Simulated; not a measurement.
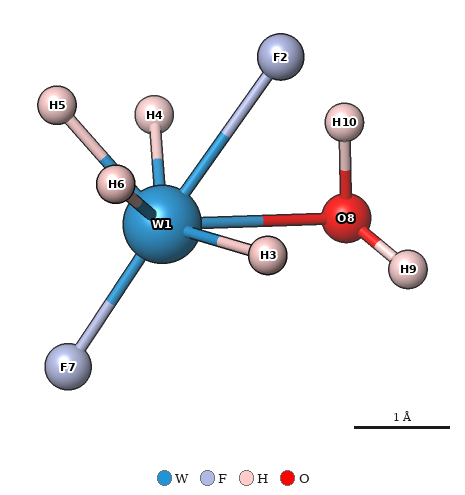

Figure 1. The input geometry (ball-and-stick view, seen at a tilt; atoms are numbered from 1 in the order of the input). Sticks mark near contacts.

# Molecular dynamics of WH$_{6}$OF$_{2}$ (part 1 of 3)

WH$_{6}$OF$_{2}$, computed with RKS PBE/def2-SVP.

It belongs to a series of runs on one base structure; here: dynamics from the highest image of the converged band. Figures and captions count atoms from 1; the log counts them from 0 in places.

### Input file
```yaml
crystal:
  periodic: [false, false, false]
  atoms:
    - { symbol: W, position_ang: [0.230065, 0.211629, -0.234368] }
    - { symbol: F, position_ang: [0.038333, 0.115644, 1.951817] }
    - { symbol: H, position_ang: [1.425085, -0.80396, 0.427361] }
    - { symbol: H, position_ang: [-0.750841, 1.447057, 0.3841] }
    - { symbol: H, position_ang: [-1.392833, -0.156686, 0.021573] }
    - { symbol: H, position_ang: [-0.215085, -1.397484, 0.006641] }
    - { symbol: F, position_ang: [0.433873, 0.39437, -2.063118] }
    - { symbol: O, position_ang: [1.498183, 1.533909, 0.914185] }
    - { symbol: H, position_ang: [2.397893, 1.161275, 1.003013] }
    - { symbol: H, position_ang: [0.887225, 1.021946, 1.741496] }
basis:
  gaussian: { orbitals: def2-SVP }
hamiltonian:
  xc: pbe
md:
  timestep: 0.5
  n_steps: 200
  ensemble: nve
  temperature: 300.0
  initial_velocities: maxwell_boltzmann
  seed: 11191
```

Run on 2 threads of Arm Neoverse V1, 24 GiB of memory available, shared host.

Launch command:
```bash
dft run input.yaml --threads 2 --pin off --max-ram 3072MiB --backend cpu --events-out ev --progress --plain --runs-dir out
```

### The program's output
```
Engine: dft, aarch64-unknown-linux-gnu
Functional definition: PBE
  parameter kappa = 0.804
  parameter beta = 0.06672455060314922
  exchange = pbe_x(kappa = kappa, mu = beta*pi^2/3)
  correlation = pbe_c(beta = beta)
1094 factors; their error is unknown
mean field evaluation 1: about -9386.5257 eV, gradient 5.9e1 eV
mean field evaluation 2: about -9244.8160 eV, gradient 2.6e2 eV
mean field evaluation 4: about -9391.4280 eV, gradient 2.6e1 eV
mean field evaluation 8: about -9392.7037 eV, gradient 2.1e-1 eV
mean field evaluation 16: about -9392.6456 eV, gradient 3.7e-3 eV
mean field -9392.64564166 eV, -345.1733607672 hartree, gradient 3.9e-5 eV, S^2 0.000000; 0 other end points of the search recorded, 0 dependent functions left out
the calculation of the forces begins
reference -9392.64571140 eV, -345.1733633301 hartree; 23, 23 occupied and 81, 81 virtual orbitals, 1094 factors
md step     0: t =     0.00 fs  T =   300.0 K  F+E_penalty+E_count = -9392.64564166 eV  E_kin = 0.310224 eV  conserved = -9392.33541766 eV  (33 SCF iters)
these checks for a lower state are left out or cut short: starts, cluster_reference, orbital_swaps, neighbouring_geometries, increment
1094 factors; their error is unknown
mean field -9392.63852469 eV, -345.1730992232 hartree, gradient 1.9e-5 eV, S^2 0.000000; 0 other end points of the search recorded, 0 dependent functions left out
the calculation of the forces begins
reference -9392.63859443 eV, -345.1731017863 hartree; 23, 23 occupied and 81, 81 virtual orbitals, 1094 factors
md step     1: t =     0.50 fs  T =   293.1 K  F+E_penalty+E_count = -9392.63852469 eV  E_kin = 0.303111 eV  conserved = -9392.33541403 eV  (33 SCF iters)
[... from here on the SCF iterations and repeated set-up lines of each step are left out, up to the last step ...]
md step     2: t =     1.00 fs  T =   272.8 K  F+E_penalty+E_count = -9392.61740217 eV  E_kin = 0.282131 eV  conserved = -9392.33527108 eV  (33 SCF iters)
md step     3: t =     1.50 fs  T =   241.5 K  F+E_penalty+E_count = -9392.58477315 eV  E_kin = 0.249778 eV  conserved = -9392.33499478 eV  (33 SCF iters)
md step     4: t =     2.00 fs  T =   203.6 K  F+E_penalty+E_count = -9392.54518925 eV  E_kin = 0.210567 eV  conserved = -9392.33462233 eV  (33 SCF iters)
md step     5: t =     2.50 fs  T =   164.8 K  F+E_penalty+E_count = -9392.50464810 eV  E_kin = 0.170428 eV  conserved = -9392.33421976 eV  (34 SCF iters)
md step     6: t =     3.00 fs  T =   131.2 K  F+E_penalty+E_count = -9392.46955256 eV  E_kin = 0.135683 eV  conserved = -9392.33386967 eV  (33 SCF iters)
md step     7: t =     3.50 fs  T =   108.1 K  F+E_penalty+E_count = -9392.44543071 eV  E_kin = 0.111781 eV  conserved = -9392.33364968 eV  (33 SCF iters)
md step     8: t =     4.00 fs  T =    98.8 K  F+E_penalty+E_count = -9392.43574401 eV  E_kin = 0.102135 eV  conserved = -9392.33360890 eV  (33 SCF iters)
md step     9: t =     4.50 fs  T =   103.8 K  F+E_penalty+E_count = -9392.44113655 eV  E_kin = 0.107385 eV  conserved = -9392.33375204 eV  (34 SCF iters)
md step    10: t =     5.00 fs  T =   121.2 K  F+E_penalty+E_count = -9392.45936157 eV  E_kin = 0.125323 eV  conserved = -9392.33403848 eV  (33 SCF iters)
md step    11: t =     5.50 fs  T =   146.5 K  F+E_penalty+E_count = -9392.48589887 eV  E_kin = 0.151502 eV  conserved = -9392.33439673 eV  (33 SCF iters)
md step    12: t =     6.00 fs  T =   174.4 K  F+E_penalty+E_count = -9392.51504903 eV  E_kin = 0.180302 eV  conserved = -9392.33474718 eV  (33 SCF iters)
md step    13: t =     6.50 fs  T =   199.3 K  F+E_penalty+E_count = -9392.54116334 eV  E_kin = 0.206139 eV  conserved = -9392.33502389 eV  (33 SCF iters)
md step    14: t =     7.00 fs  T =   217.1 K  F+E_penalty+E_count = -9392.55968214 eV  E_kin = 0.224495 eV  conserved = -9392.33518711 eV  (32 SCF iters)
md step    15: t =     7.50 fs  T =   224.9 K  F+E_penalty+E_count = -9392.56778090 eV  E_kin = 0.232555 eV  conserved = -9392.33522599 eV  (32 SCF iters)
md step    16: t =     8.00 fs  T =   221.9 K  F+E_penalty+E_count = -9392.56457682 eV  E_kin = 0.229424 eV  conserved = -9392.33515292 eV  (33 SCF iters)
md step    17: t =     8.50 fs  T =   208.9 K  F+E_penalty+E_count = -9392.55097038 eV  E_kin = 0.215976 eV  conserved = -9392.33499445 eV  (33 SCF iters)
md step    18: t =     9.00 fs  T =   188.1 K  F+E_penalty+E_count = -9392.52925149 eV  E_kin = 0.194468 eV  conserved = -9392.33478331 eV  (34 SCF iters)
md step    19: t =     9.50 fs  T =   162.5 K  F+E_penalty+E_count = -9392.50259805 eV  E_kin = 0.168046 eV  conserved = -9392.33455197 eV  (32 SCF iters)
md step    20: t =    10.00 fs  T =   135.6 K  F+E_penalty+E_count = -9392.47456669 eV  E_kin = 0.140238 eV  conserved = -9392.33432880 eV  (33 SCF iters)
md step    21: t =    10.50 fs  T =   110.7 K  F+E_penalty+E_count = -9392.44863782 eV  E_kin = 0.114502 eV  conserved = -9392.33413630 eV  (33 SCF iters)
md step    22: t =    11.00 fs  T =    90.8 K  F+E_penalty+E_count = -9392.42784667 eV  E_kin = 0.093856 eV  conserved = -9392.33399061 eV  (33 SCF iters)
md step    23: t =    11.50 fs  T =    78.0 K  F+E_penalty+E_count = -9392.41451098 eV  E_kin = 0.080609 eV  conserved = -9392.33390203 eV  (33 SCF iters)
md step    24: t =    12.00 fs  T =    73.7 K  F+E_penalty+E_count = -9392.41005382 eV  E_kin = 0.076178 eV  conserved = -9392.33387575 eV  (33 SCF iters)
md step    25: t =    12.50 fs  T =    78.3 K  F+E_penalty+E_count = -9392.41491304 eV  E_kin = 0.081001 eV  conserved = -9392.33391225 eV  (33 SCF iters)
md step    26: t =    13.00 fs  T =    91.4 K  F+E_penalty+E_count = -9392.42852883 eV  E_kin = 0.094521 eV  conserved = -9392.33400821 eV  (33 SCF iters)
md step    27: t =    13.50 fs  T =   111.4 K  F+E_penalty+E_count = -9392.44939867 eV  E_kin = 0.115242 eV  conserved = -9392.33415681 eV  (32 SCF iters)
md step    28: t =    14.00 fs  T =   136.2 K  F+E_penalty+E_count = -9392.47519453 eV  E_kin = 0.140847 eV  conserved = -9392.33434742 eV  (34 SCF iters)
md step    29: t =    14.50 fs  T =   162.8 K  F+E_penalty+E_count = -9392.50294250 eV  E_kin = 0.168377 eV  conserved = -9392.33456538 eV  (33 SCF iters)
md step    30: t =    15.00 fs  T =   188.1 K  F+E_penalty+E_count = -9392.52926968 eV  E_kin = 0.194479 eV  conserved = -9392.33479106 eV  (32 SCF iters)
md step    31: t =    15.50 fs  T =   208.6 K  F+E_penalty+E_count = -9392.55072824 eV  E_kin = 0.215729 eV  conserved = -9392.33499938 eV  (33 SCF iters)
md step    32: t =    16.00 fs  T =   221.5 K  F+E_penalty+E_count = -9392.56419932 eV  E_kin = 0.229039 eV  conserved = -9392.33516061 eV  (33 SCF iters)
md step    33: t =    16.50 fs  T =   224.5 K  F+E_penalty+E_count = -9392.56736045 eV  E_kin = 0.232117 eV  conserved = -9392.33524373 eV  (33 SCF iters)
md step    34: t =    17.00 fs  T =   216.6 K  F+E_penalty+E_count = -9392.55916350 eV  E_kin = 0.223941 eV  conserved = -9392.33522226 eV  (32 SCF iters)
md step    35: t =    17.50 fs  T =   198.4 K  F+E_penalty+E_count = -9392.54022811 eV  E_kin = 0.205146 eV  conserved = -9392.33508250 eV  (32 SCF iters)
md step    36: t =    18.00 fs  T =   172.3 K  F+E_penalty+E_count = -9392.51302325 eV  E_kin = 0.178191 eV  conserved = -9392.33483265 eV  (32 SCF iters)
md step    37: t =    18.50 fs  T =   142.4 K  F+E_penalty+E_count = -9392.48170890 eV  E_kin = 0.147202 eV  conserved = -9392.33450734 eV  (32 SCF iters)
md step    38: t =    19.00 fs  T =   113.5 K  F+E_penalty+E_count = -9392.45156964 eV  E_kin = 0.117404 eV  conserved = -9392.33416564 eV  (33 SCF iters)
md step    39: t =    19.50 fs  T =    91.1 K  F+E_penalty+E_count = -9392.42807954 eV  E_kin = 0.094199 eV  conserved = -9392.33388016 eV  (32 SCF iters)
md step    40: t =    20.00 fs  T =    79.4 K  F+E_penalty+E_count = -9392.41577361 eV  E_kin = 0.082055 eV  conserved = -9392.33371831 eV  (33 SCF iters)
md step    41: t =    20.50 fs  T =    80.7 K  F+E_penalty+E_count = -9392.41720929 eV  E_kin = 0.083487 eV  conserved = -9392.33372217 eV  (32 SCF iters)
md step    42: t =    21.00 fs  T =    95.2 K  F+E_penalty+E_count = -9392.43232297 eV  E_kin = 0.098429 eV  conserved = -9392.33389434 eV  (33 SCF iters)
md step    43: t =    21.50 fs  T =   120.1 K  F+E_penalty+E_count = -9392.45839308 eV  E_kin = 0.124197 eV  conserved = -9392.33419608 eV  (33 SCF iters)
md step    44: t =    22.00 fs  T =   150.9 K  F+E_penalty+E_count = -9392.49063719 eV  E_kin = 0.156078 eV  conserved = -9392.33455869 eV  (34 SCF iters)
md step    45: t =    22.50 fs  T =   182.2 K  F+E_penalty+E_count = -9392.52326986 eV  E_kin = 0.188366 eV  conserved = -9392.33490410 eV  (34 SCF iters)
md step    46: t =    23.00 fs  T =   208.4 K  F+E_penalty+E_count = -9392.55071300 eV  E_kin = 0.215547 eV  conserved = -9392.33516595 eV  (34 SCF iters)
md step    47: t =    23.50 fs  T =   225.6 K  F+E_penalty+E_count = -9392.56863742 eV  E_kin = 0.233333 eV  conserved = -9392.33530425 eV  (34 SCF iters)
md step    48: t =    24.00 fs  T =   231.4 K  F+E_penalty+E_count = -9392.57461000 eV  E_kin = 0.239300 eV  conserved = -9392.33530966 eV  (34 SCF iters)
md step    49: t =    24.50 fs  T =   225.4 K  F+E_penalty+E_count = -9392.56827281 eV  E_kin = 0.233074 eV  conserved = -9392.33519838 eV  (32 SCF iters)
md step    50: t =    25.00 fs  T =   209.0 K  F+E_penalty+E_count = -9392.55112010 eV  E_kin = 0.216117 eV  conserved = -9392.33500300 eV  (32 SCF iters)
md step    51: t =    25.50 fs  T =   185.0 K  F+E_penalty+E_count = -9392.52601622 eV  E_kin = 0.191255 eV  conserved = -9392.33476094 eV  (33 SCF iters)
md step    52: t =    26.00 fs  T =   156.8 K  F+E_penalty+E_count = -9392.49661708 eV  E_kin = 0.162109 eV  conserved = -9392.33450764 eV  (33 SCF iters)
md step    53: t =    26.50 fs  T =   128.2 K  F+E_penalty+E_count = -9392.46681555 eV  E_kin = 0.132544 eV  conserved = -9392.33427170 eV  (34 SCF iters)
md step    54: t =    27.00 fs  T =   102.7 K  F+E_penalty+E_count = -9392.44028227 eV  E_kin = 0.106208 eV  conserved = -9392.33407385 eV  (34 SCF iters)
md step    55: t =    27.50 fs  T =    83.4 K  F+E_penalty+E_count = -9392.42012208 eV  E_kin = 0.086194 eV  conserved = -9392.33392821 eV  (34 SCF iters)
md step    56: t =    28.00 fs  T =    72.3 K  F+E_penalty+E_count = -9392.40863580 eV  E_kin = 0.074792 eV  conserved = -9392.33384342 eV  (33 SCF iters)
md step    57: t =    28.50 fs  T =    70.9 K  F+E_penalty+E_count = -9392.40717023 eV  E_kin = 0.073346 eV  conserved = -9392.33382389 eV  (33 SCF iters)
md step    58: t =    29.00 fs  T =    79.5 K  F+E_penalty+E_count = -9392.41604085 eV  E_kin = 0.082171 eV  conserved = -9392.33386998 eV  (33 SCF iters)
md step    59: t =    29.50 fs  T =    97.2 K  F+E_penalty+E_count = -9392.43452281 eV  E_kin = 0.100545 eV  conserved = -9392.33397784 eV  (33 SCF iters)
md step    60: t =    30.00 fs  T =   122.6 K  F+E_penalty+E_count = -9392.46091216 eV  E_kin = 0.126773 eV  conserved = -9392.33413953 eV  (34 SCF iters)
md step    61: t =    30.50 fs  T =   153.1 K  F+E_penalty+E_count = -9392.49266029 eV  E_kin = 0.158318 eV  conserved = -9392.33434200 eV  (34 SCF iters)
md step    62: t =    31.00 fs  T =   185.7 K  F+E_penalty+E_count = -9392.52658726 eV  E_kin = 0.192019 eV  conserved = -9392.33456829 eV  (33 SCF iters)
md step    63: t =    31.50 fs  T =   217.0 K  F+E_penalty+E_count = -9392.55916761 eV  E_kin = 0.224371 eV  conserved = -9392.33479650 eV  (33 SCF iters)
md step    64: t =    32.00 fs  T =   243.6 K  F+E_penalty+E_count = -9392.58688497 eV  E_kin = 0.251884 eV  conserved = -9392.33500142 eV  (33 SCF iters)
md step    65: t =    32.50 fs  T =   262.5 K  F+E_penalty+E_count = -9392.60663584 eV  E_kin = 0.271480 eV  conserved = -9392.33515600 eV  (33 SCF iters)
md step    66: t =    33.00 fs  T =   271.7 K  F+E_penalty+E_count = -9392.61615458 eV  E_kin = 0.280920 eV  conserved = -9392.33523446 eV  (33 SCF iters)
md step    67: t =    33.50 fs  T =   270.0 K  F+E_penalty+E_count = -9392.61441089 eV  E_kin = 0.279194 eV  conserved = -9392.33521662 eV  (34 SCF iters)
md step    68: t =    34.00 fs  T =   258.0 K  F+E_penalty+E_count = -9392.60190767 eV  E_kin = 0.266814 eV  conserved = -9392.33509398 eV  (33 SCF iters)
md step    69: t =    34.50 fs  T =   237.8 K  F+E_penalty+E_count = -9392.58078770 eV  E_kin = 0.245912 eV  conserved = -9392.33487582 eV  (33 SCF iters)
md step    70: t =    35.00 fs  T =   212.8 K  F+E_penalty+E_count = -9392.55466171 eV  E_kin = 0.220069 eV  conserved = -9392.33459276 eV  (33 SCF iters)
md step    71: t =    35.50 fs  T =   187.4 K  F+E_penalty+E_count = -9392.52811455 eV  E_kin = 0.193821 eV  conserved = -9392.33429353 eV  (33 SCF iters)
md step    72: t =    36.00 fs  T =   166.2 K  F+E_penalty+E_count = -9392.50593615 eV  E_kin = 0.171900 eV  conserved = -9392.33403601 eV  (33 SCF iters)
md step    73: t =    36.50 fs  T =   153.1 K  F+E_penalty+E_count = -9392.49222213 eV  E_kin = 0.158349 eV  conserved = -9392.33387292 eV  (33 SCF iters)
md step    74: t =    37.00 fs  T =   150.6 K  F+E_penalty+E_count = -9392.48956047 eV  E_kin = 0.155723 eV  conserved = -9392.33383715 eV  (33 SCF iters)
md step    75: t =    37.50 fs  T =   159.2 K  F+E_penalty+E_count = -9392.49852176 eV  E_kin = 0.164589 eV  conserved = -9392.33393316 eV  (33 SCF iters)
md step    76: t =    38.00 fs  T =   177.4 K  F+E_penalty+E_count = -9392.51758866 eV  E_kin = 0.183453 eV  conserved = -9392.33413612 eV  (33 SCF iters)
md step    77: t =    38.50 fs  T =   202.2 K  F+E_penalty+E_count = -9392.54353457 eV  E_kin = 0.209134 eV  conserved = -9392.33440014 eV  (33 SCF iters)
md step    78: t =    39.00 fs  T =   229.6 K  F+E_penalty+E_count = -9392.57213261 eV  E_kin = 0.237462 eV  conserved = -9392.33467105 eV  (33 SCF iters)
md step    79: t =    39.50 fs  T =   255.4 K  F+E_penalty+E_count = -9392.59899937 eV  E_kin = 0.264100 eV  conserved = -9392.33489954 eV  (32 SCF iters)
md step    80: t =    40.00 fs  T =   275.9 K  F+E_penalty+E_count = -9392.62036952 eV  E_kin = 0.285318 eV  conserved = -9392.33505148 eV  (34 SCF iters)
md step    81: t =    40.50 fs  T =   288.7 K  F+E_penalty+E_count = -9392.63364771 eV  E_kin = 0.298536 eV  conserved = -9392.33511207 eV  (33 SCF iters)
md step    82: t =    41.00 fs  T =   292.6 K  F+E_penalty+E_count = -9392.63766979 eV  E_kin = 0.302586 eV  conserved = -9392.33508337 eV  (33 SCF iters)
md step    83: t =    41.50 fs  T =   287.9 K  F+E_penalty+E_count = -9392.63269211 eV  E_kin = 0.297712 eV  conserved = -9392.33498021 eV  (33 SCF iters)
md step    84: t =    42.00 fs  T =   275.9 K  F+E_penalty+E_count = -9392.62017797 eV  E_kin = 0.285354 eV  conserved = -9392.33482393 eV  (34 SCF iters)
md step    85: t =    42.50 fs  T =   259.0 K  F+E_penalty+E_count = -9392.60247431 eV  E_kin = 0.267837 eV  conserved = -9392.33463714 eV  (33 SCF iters)
md step    86: t =    43.00 fs  T =   239.8 K  F+E_penalty+E_count = -9392.58245572 eV  E_kin = 0.248015 eV  conserved = -9392.33444109 eV  (34 SCF iters)
md step    87: t =    43.50 fs  T =   221.4 K  F+E_penalty+E_count = -9392.56317727 eV  E_kin = 0.228922 eV  conserved = -9392.33425577 eV  (33 SCF iters)
md step    88: t =    44.00 fs  T =   206.4 K  F+E_penalty+E_count = -9392.54754102 eV  E_kin = 0.213440 eV  conserved = -9392.33410146 eV  (34 SCF iters)
md step    89: t =    44.50 fs  T =   197.2 K  F+E_penalty+E_count = -9392.53796521 eV  E_kin = 0.203967 eV  conserved = -9392.33399786 eV  (33 SCF iters)
```

Time and hardware: the PBE/def2-SVP dynamics run behind this (10 atoms in its input) took 7.1 min of wall time on 2 threads of Arm Neoverse V1. The machine was shared with other jobs. The program was a development build.
